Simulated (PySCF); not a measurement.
# CrS₂: singlet, from a end-on start

The task is one start of a wider search on CrS₂: the singlet, built as end-on. It is relaxed, tested by its Hessian and followed downhill if it is a saddle.

Method: PBE0, basis Cr def2-SVP, S def2-SVP, no relativity, density fitting; program: PySCF 2.14.0.

## (1) Starting geometry

3 atoms, charge 0, spin multiplicity 1.

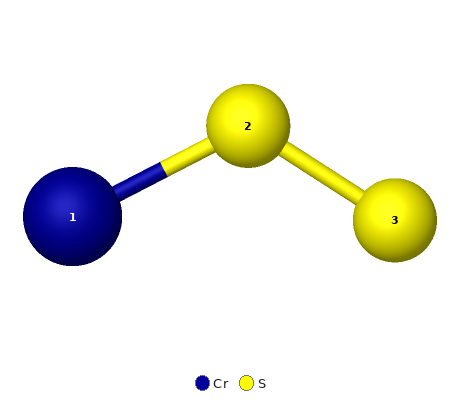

The starting geometry (chromium blue, sulfur yellow); atoms are numbered from 1 in the order of the file.

Coordinates in bohr (charge 0 multiplicity 1):
```
Cr    0.0000    0.0000    0.0000
S     0.0000    0.0000    4.3794
S     3.3539    0.0000    6.3070
```

## (2) The SCF at the typed geometry

The steps below are one call of a driver around PySCF. For each, scf.py gives the equivalent set-up of the SCF; relaxations use the driver's own optimiser. After this first run the driver tries any further starts and a stability analysis.

Contents of scf.py:

```python
from pyscf import gto, scf, dft
mol = gto.M(atom='''
Cr     0.000000     0.000000     0.000000
S      0.000000     0.000000     2.317500
S      1.774800     0.000000     3.337500''',
    basis={'Cr': 'def2-SVP', 'S': 'def2-SVP'},
    charge=0, spin=0)
mf = dft.RKS(mol, xc='PBE0')
mf.grids.atom_grid = (50, 194)
aux = {'Cr': 'def2-universal-JKFIT', 'S': 'def2-universal-JKFIT'}
mf = mf.density_fit(auxbasis=aux)
mf.conv_tol = 1e-08
mf.diis_space = 10
mf.max_cycle = 60
mf.init_guess = 'minao'
mf.verbose = 4
mf.kernel()
```

Run with:

```
$ OMP_NUM_THREADS=2 python axn.py task.json out
```

Log (excerpt; [...] marks lines left out):

```text
[... the frontier levels of the middle cycles are left out ...]
init E= -1839.61521722205
  HOMO = -0.333592301012897  LUMO = -0.330495363251487  gap/eV = 0.08427
cycle= 1 E= -1835.0596328996  delta_E= 4.56  |g|=  3.9  |ddm|= 3.52
cycle= 2 E= -1764.38081658845  delta_E= 70.7  |g|= 8.78  |ddm|= 17.1
  HOMO = 0.0371073159255557  LUMO = 0.0666453456596141  gap/eV = 0.80377
cycle= 3 E= -1836.63526842126  delta_E= -72.3  |g|= 2.74  |ddm|= 16.9
cycle= 4 E= -1827.59704995506  delta_E= 9.04  |g|= 5.35  |ddm|= 5.89
cycle= 5 E= -1828.01584473108  delta_E= -0.419  |g|= 5.29  |ddm|= 0.303
cycle= 6 E= -1827.36230742314  delta_E= 0.654  |g|=  5.4  |ddm|= 0.551
cycle= 7 E= -1827.39295408928  delta_E= -0.0306  |g|= 5.38  |ddm|= 0.143
cycle= 8 E= -1827.23906461603  delta_E= 0.154  |g|= 5.43  |ddm|= 0.218
cycle= 9 E= -1827.0400323647  delta_E= 0.199  |g|= 5.43  |ddm|= 0.138
cycle= 10 E= -1827.64802641704  delta_E= -0.608  |g|= 5.37  |ddm|= 0.343
cycle= 11 E= -1828.90594375461  delta_E= -1.26  |g|= 5.22  |ddm|= 0.827
cycle= 12 E= -1828.06611107495  delta_E= 0.84  |g|= 5.25  |ddm|= 0.642
cycle= 13 E= -1836.04445210828  delta_E= -7.98  |g|= 3.43  |ddm|= 2.78
cycle= 14 E= -1816.03360195257  delta_E=   20  |g|= 11.4  |ddm|= 13.2
[... 30 cycles left out ...]
cycle= 45 E= -1839.78179061594  delta_E= -6.12e-06  |g|= 0.00107  |ddm|= 0.0112
cycle= 46 E= -1839.78179726945  delta_E= -6.65e-06  |g|= 0.000827  |ddm|= 0.012
cycle= 47 E= -1839.78180906841  delta_E= -1.18e-05  |g|= 0.000675  |ddm|= 0.0226
cycle= 48 E= -1839.78183757284  delta_E= -2.85e-05  |g|= 0.0006  |ddm|= 0.0631
cycle= 49 E= -1839.78186826187  delta_E= -3.07e-05  |g|= 0.000946  |ddm|= 0.089
cycle= 50 E= -1839.78186759648  delta_E= 6.65e-07  |g|= 0.000672  |ddm|= 0.00292
cycle= 51 E= -1839.78188962096  delta_E= -2.2e-05  |g|= 0.00122  |ddm|= 0.0966
cycle= 52 E= -1839.78189203048  delta_E= -2.41e-06  |g|= 0.000684  |ddm|= 0.0118
cycle= 53 E= -1839.78189992368  delta_E= -7.89e-06  |g|= 0.00134  |ddm|= 0.0676
cycle= 54 E= -1839.78190282242  delta_E= -2.9e-06  |g|= 0.000591  |ddm|= 0.0305
cycle= 55 E= -1839.78190420346  delta_E= -1.38e-06  |g|= 0.000669  |ddm|= 0.0351
cycle= 56 E= -1839.7819045431  delta_E= -3.4e-07  |g|= 8.12e-05  |ddm|= 0.00868
cycle= 57 E= -1839.78190463255  delta_E= -8.95e-08  |g|= 5.9e-05  |ddm|= 0.00983
cycle= 58 E= -1839.78190463815  delta_E= -5.59e-09  |g|= 3.52e-05  |ddm|= 0.00115
  HOMO = -0.173771861238226  LUMO = -0.114370548401388  gap/eV = 1.61639
Extra cycle  E= -1839.78190463398  delta_E= 4.16e-09  |g|= 0.000137  |ddm|= 0.000207
converged SCF energy = -1839.78190463398
```

This step, with its further starts and checks, took 11 s on 2 threads of Arm Neoverse V1, shared host.

Energies from each starting density:

```csv
start,energy (Eh)
the minimal-basis guess,-1839.781905
a thermally smeared density,-1839.781905
a smeared PBE density,-1839.781905
```

No lower closed-shell solution turned up from the other starts or in the test of internal stability.

## (3) Relaxing the singlet from the end-on start

The program finds Cs symmetry in the start, which this walk keeps.

Changes to scf.py since step 2:

```diff
@@ -3,3 +3,3 @@
-Cr     0.000000     0.000000     0.000000
-S      0.000000     0.000000     2.317500
-S      1.774800     0.000000     3.337500''',
+Cr    -0.489660     0.000000    -1.560190
+S     -0.489660     0.000000     0.757310
+S      1.285140     0.000000     1.777310''',
@@ -15 +14,0 @@
-mf.init_guess = 'minao'
```

Steps of the walk:

```csv
step,energy (Eh),change (kJ/mol),largest symmetric gradient (Eh/bohr)
0,-1839.781905,0.00,0.04665
1,-1839.793061,-29.29,0.03789
2,-1839.796515,-38.36,0.05918
3,-1839.805620,-62.27,0.01724
4,-1839.818239,-95.40,0.03804
5,-1839.835804,-141.51,0.05105
6,-1839.856404,-195.60,0.04974
7,-1839.867720,-225.31,0.05289
8,-1839.872397,-237.59,0.01384
9,-1839.873535,-240.57,0.00804
10,-1839.873658,-240.90,0.00381
11,-1839.873738,-241.11,0.00263
12,-1839.873778,-241.21,0.00130
13,-1839.873785,-241.23,0.00015
14,-1839.873785,-241.23,0.00001
```

The walk took 16 s.

Geometry (Å) and forces (eV/Å) at some steps:

```
step 0
Cr  -0.490   0.000  -1.560   0.262   0.000   2.399
S   -0.490   0.000   0.757   0.701   0.000  -1.504
S    1.285   0.000   1.777  -0.963   0.000  -0.894
step 1
Cr  -0.456   0.000  -1.471   0.218   0.000   1.948
S   -0.490   0.000   0.731  -0.122   0.000  -1.580
S    1.251   0.000   1.714  -0.096   0.000  -0.368
step 7
Cr   0.152   0.000  -0.853  -0.398   0.000  -2.720
S   -1.001   0.000   0.926   0.133   0.000   0.938
S    1.155   0.000   0.901   0.265   0.000   1.782
step 14
Cr   0.120   0.000  -0.928   0.000   0.000   0.000
S   -0.963   0.000   0.936   0.000   0.000  -0.001
S    1.149   0.000   0.966   0.000   0.000   0.001
```

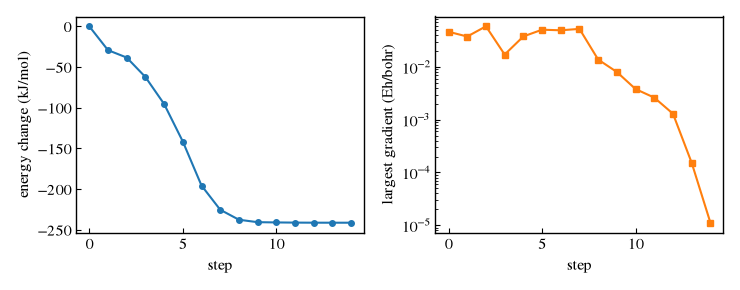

Energy and largest gradient along the walk.

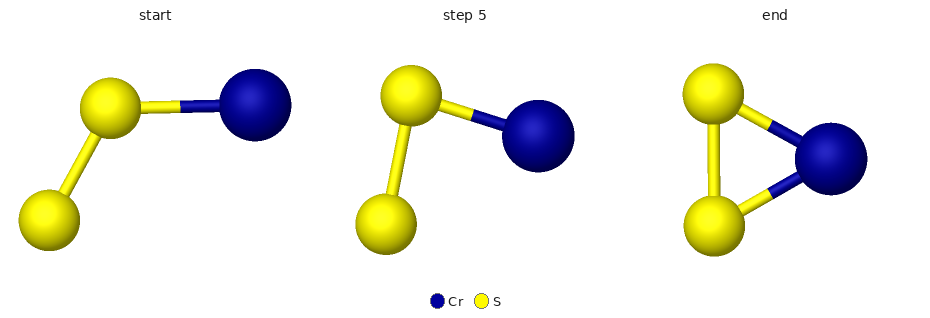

The geometry along the walk, at one scale.

It settles in C2v symmetry, 241.2 kJ/mol below the start, after 14 steps: Cr–S 2.156 Å (×2), S–S 2.113 Å; Cr–S–S 60.7° (×2), S–Cr–S 58.7°.

## (4) Is it a minimum? Harmonic modes

The point is checked on the finer grid, and tightened if its gradient asks for it. The Hessian and the dipole derivatives come from central differences of analytic gradients, with steps of 0.02 bohr.

Changes to scf.py since step 3:

```diff
@@ -3,3 +3,3 @@
-Cr    -0.489660     0.000000    -1.560190
-S     -0.489660     0.000000     0.757310
-S      1.285140     0.000000     1.777310''',
+Cr     0.014578     0.000000    -1.036667
+S     -1.068247     0.000000     0.827207
+S      1.044564     0.000000     0.856919''',
@@ -9 +9 @@
-mf.grids.atom_grid = (50, 194)
+mf.grids.atom_grid = (75, 302)
@@ -12 +12 @@
-mf.conv_tol = 1e-08
+mf.conv_tol = 1e-10
```

The driver hands on the density of the step before, so the log starts near convergence.

Log of the central SCF (cycles and frontier levels):

```text
init E= -1839.87381296479
  HOMO = -0.20042482974129  LUMO = -0.0741159025170055  gap/eV = 3.43704
cycle= 1 E= -1839.87381296477  delta_E= 2.27e-11  |g|= 9.25e-06  |ddm|= 1.27e-05
  HOMO = -0.200420722590614  LUMO = -0.0741144605744992  gap/eV = 3.43697
Extra cycle  E= -1839.87381296436  delta_E= 4.16e-10  |g|= 4.08e-05  |ddm|= 4.45e-05
converged SCF energy = -1839.87381296436
```

The whole step took 11 s.

Geometry: C2v; Cr–S 2.156 Å (×2), S–S 2.113 Å; Cr–S–S 60.7° (×2), S–Cr–S 58.7°.

Modes, for the most abundant isotopes:

| symmetry | ω (cm⁻¹) | IR (km/mol) |
| --- | --- | --- |
| b2 | 284 | 19.0 |
| a1 | 419 | 20.4 |
| a1 | 538 | 27.2 |

No imaginary mode, so this is a minimum.

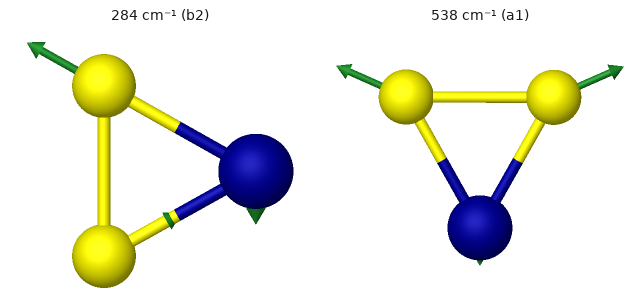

Displacements of 2 of the modes, as arrows (one member where a mode is degenerate).

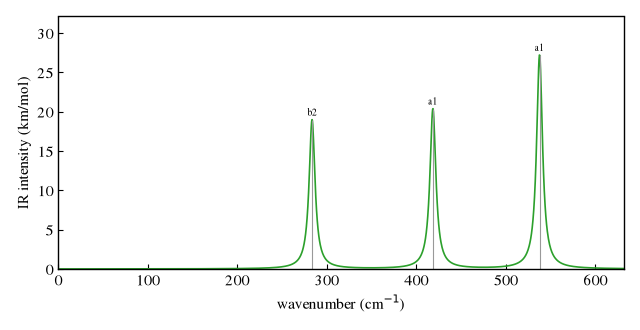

The harmonic infrared spectrum (widths in cm⁻¹). Lines are broadened to a width of 8 cm⁻¹ (Lorentzian).

Constants and moments:

* Dipole moment: 5.76 D
* Highest occupied level: -5.45 eV
* Lowest empty level: -2.02 eV
* Rotational constants: 0.2362, 0.1666, 0.09769 cm⁻¹
* Zero-point energy: 7.4 kJ/mol
* Principal polarisabilities: 41.7, 56.6, 64.3 bohr³
* Atomisation energy without zero-point energy: 311 kJ/mol
* Principal traceless quadrupole moments about the centre of mass: -4.78, -3.90, 8.68 D Å
* Entropy at 298.15 K and 1 bar: 281.7 J/(mol K)
* Heat capacity Cp at 298.15 K: 51.2 J/(mol K)
* Enthalpy at 298.15 K above 0 K: 12.36 kJ/mol
* Rotational symmetry number: 2

Charges (e) and bond orders:

```csv
atom,Mulliken,Löwdin,polar tensor,Mayer order to Cr1
Cr1,0.28,-0.07,0.88,–
"S2,3",-0.14,0.03,-0.44,1.36
```

Mulliken populations on Cr1: s 6.53, p 12.25, d 4.95, f 0.00.

## (5) The broken-symmetry singlet

A stability analysis found the closed shell of the lowest minimum unstable towards spin polarisation, so the unrestricted solution is followed.

The program finds C2v symmetry in the start, which may break.

Changes to scf.py since step 4:

```diff
@@ -8,2 +8,2 @@
-mf = dft.RKS(mol, xc='PBE0')
-mf.grids.atom_grid = (75, 302)
+mf = dft.UKS(mol, xc='PBE0')
+mf.grids.atom_grid = (50, 194)
@@ -12 +12 @@
-mf.conv_tol = 1e-10
+mf.conv_tol = 1e-08
```

Steps of the walk:

```csv
step,energy (Eh),change (kJ/mol),largest gradient (Eh/bohr)
0,-1839.898451,0.00,0.01266
1,-1839.898754,-0.80,0.00463
2,-1839.898803,-0.93,0.00023
3,-1839.898803,-0.93,0.00002
```

The walk took 6.4 s.

End point (C2v, 3 steps, 0.9 kJ/mol gained): Cr–S 2.182 Å (×2), S–S 2.113 Å; Cr–S–S 61.0° (×2), S–Cr–S 57.9°.

## (6) Hessian and properties

The same treatment as at the point before.

Changes to scf.py since step 5:

```diff
@@ -3,3 +3,3 @@
-Cr     0.014578     0.000000    -1.036667
-S     -1.068247     0.000000     0.827207
-S      1.044564     0.000000     0.856919''',
+Cr     0.014811    -0.000000    -1.053155
+S     -1.068623     0.000000     0.840597
+S      1.044562    -0.000000     0.870315''',
@@ -9 +9 @@
-mf.grids.atom_grid = (50, 194)
+mf.grids.atom_grid = (75, 302)
@@ -12 +12 @@
-mf.conv_tol = 1e-08
+mf.conv_tol = 1e-10
```

SCF at the final geometry:

```text
init E= -1839.89876622395
[... the frontier-level lines of each cycle are left out ...]
cycle= 1 E= -1839.89876622396  delta_E= -1.09e-11  |g|= 1.31e-06  |ddm|= 7.23e-06
Extra cycle  E= -1839.89876622396  delta_E= -2.27e-12  |g|= 8.85e-07  |ddm|= 4.54e-06
converged SCF energy = -1839.89876622396  <S^2> = 1.0034655  2S+1 = 2.2391655
```

The whole step took 88 s on 2 threads of Arm Neoverse V1, shared host.

Geometry: C2v; Cr–S 2.182 Å (×2), S–S 2.113 Å; Cr–S–S 61.0° (×2), S–Cr–S 57.9°.

Harmonic modes (main isotopes):

```
ω (cm⁻¹)  IR (km/mol)
     317         14.9
     402         27.3
     530         27.4
```

All wavenumbers are real: a minimum.

Here the density breaks the symmetry of the frame, and no labels are given.

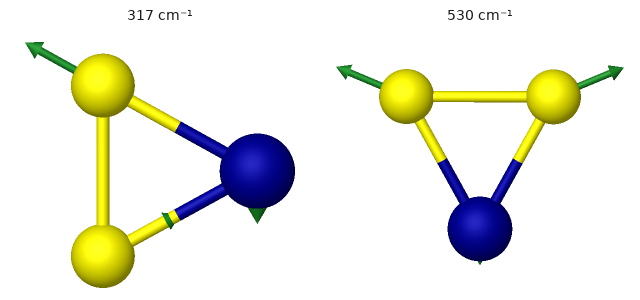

How the atoms move in 2 of the modes.

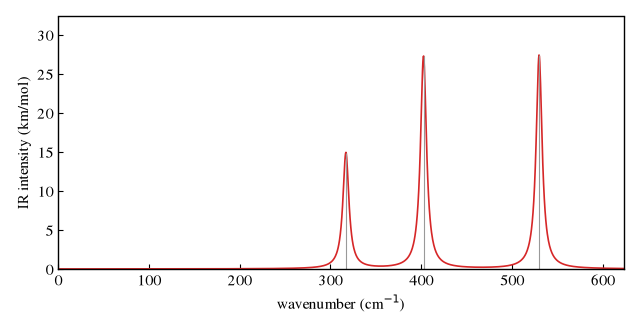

The harmonic infrared spectrum (widths in cm⁻¹). Lines are broadened to a width of 8 cm⁻¹ (Lorentzian).

Properties at this point:

| Item | Value |
| --- | --- |
| Dipole moment | 6.01 D |
| Highest occupied level | -5.48 eV |
| Lowest empty level | -2.24 eV |
| Rotational constants | 0.2361, 0.1614, 0.09588 cm⁻¹ |
| Zero-point energy | 7.5 kJ/mol |
| Principal polarisabilities | 36.8, 53.1, 71.1 bohr³ |
| Atomisation energy without zero-point energy | 376 kJ/mol |
| Principal traceless quadrupole moments about the centre of mass | -4.22, -3.54, 7.76 D Å |
| Entropy at 298.15 K and 1 bar | 281.4 J/(mol K) |
| Heat capacity Cp at 298.15 K | 51.2 J/(mol K) |
| Enthalpy at 298.15 K above 0 K | 12.30 kJ/mol |
| Rotational symmetry number | 2 |
| Spin squared ⟨S²⟩ | 1.003 |

Populations by atom (charges in e):

```
atom  Mulliken  Löwdin  polar tensor  spin (Mulliken)  Mayer order to Cr1
 Cr1      0.33    0.00          0.90            -0.05                   –
S2,3     -0.16    0.00         -0.45             0.02                1.30
```

Outer orbital energies (eV). α occupied: -16.28, -9.58, -9.00, -8.81, -7.09, -6.22, -5.54, -5.51; empty: -2.24, -1.66, -1.20, -0.81. β occupied: -16.25, -9.75, -9.05, -8.43, -7.08, -6.31, -5.54, -5.48; empty: -2.08, -1.61, -1.38, -0.76.

Mulliken populations on Cr1: s 6.45, p 12.27, d 4.95, f 0.00.

## (7) All stationary points

| spin | group | bonds | imaginary modes (cm⁻¹) | ΔE (kJ/mol) | with zero-point energy |
| --- | --- | --- | --- | --- | --- |
| broken-symmetry (Ms = 0) | C2v (density of lower symmetry) | Cr–S 2.182 Å (×2), S–S 2.113 Å | none | 0.0 | 0.0 |
| singlet | C2v | Cr–S 2.156 Å (×2), S–S 2.113 Å | none | 65.5 | 65.5 |

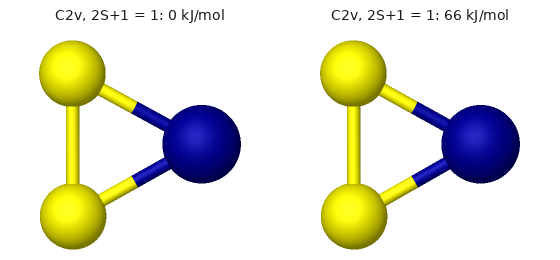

The points, lowest first (chromium blue, sulfur yellow).

## (8) What came out

| quantity | value |
| --- | --- |
| minimum | broken-symmetry (Ms = 0), C2v |
| geometry | Cr–S 2.182 Å (×2), S–S 2.113 Å; Cr–S–S 61.0° (×2), S–Cr–S 57.9° |
| wavenumbers (cm⁻¹) | 317, 402, 530 |
| dipole moment | 6.01 D |
| highest occupied, lowest empty level (either spin) | -5.48, -2.24 eV |
| polar-tensor charge of Cr1 | +0.90 e |
| zero-point energy | 7.5 kJ/mol |
| entropy at 298.15 K | 281.4 J/(mol K) |
| atomisation energy (no zero-point energy) | 376 kJ/mol |
| ⟨S²⟩ | 1.003 |

From Cs at the start the molecule goes to a C2v minimum. The determinant is spin-contaminated (⟨S²⟩ = 1.00 against 0.00), so it is no pure spin state. The strongest infrared band lies at 530 cm⁻¹. With 6.0 D the molecule is strongly polar. Other starts or spin states, not run here, may lie lower. The determinant is spin-contaminated (⟨S²⟩ = 1.00, pure value 0.00). The SCF density has lower symmetry than the nuclear frame.

The search up to here took 2.3 min.
